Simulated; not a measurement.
# Infrared lines of SrHfO₃

SrHfO₃ in the orthorhombic space group Imma; a = 5.769 Å, b = 8.100 Å and c = 5.786 Å. Zone-centre modes computed with PBEsol by linear response (a plane-wave cutoff of 420 eV and 6 × 6 × 6 k-points), at the computed lattice constants. Each line is drawn with a width of 6 cm⁻¹, chosen for the plot; the lines are those of transverse modes, and the longitudinal ones of polar modes lie higher.

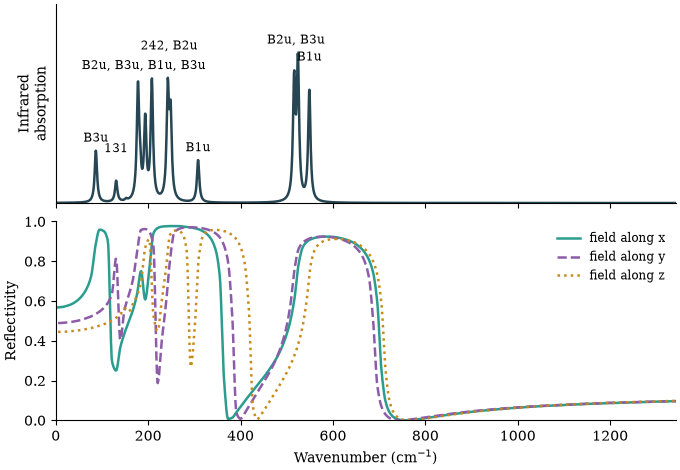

The primitive cell has ten atoms, so there are 27 optical modes at the zone centre; they fall on 27 frequencies. The strongest infrared line is the B3u one at 524.1 cm⁻¹. With the field along x more than 80 % of the light is reflected from about 80 to 115 cm⁻¹, from about 205 to 350 cm⁻¹ and from about 525 to 680 cm⁻¹: reststrahlen bands. The reflectivity treats each mode as an oscillator whose damping is assumed to be 2 % of its frequency.

The structure was drawn up for calculations; no measured crystal of this kind stands behind it.

The run (DFPT phonons, PBEsol, SrHfO3, 10 atoms, k-mesh 6×6×6, cutoff 420 eV) took 9.1 min on 8 threads of Intel Xeon at 2.70GHz, shared host.
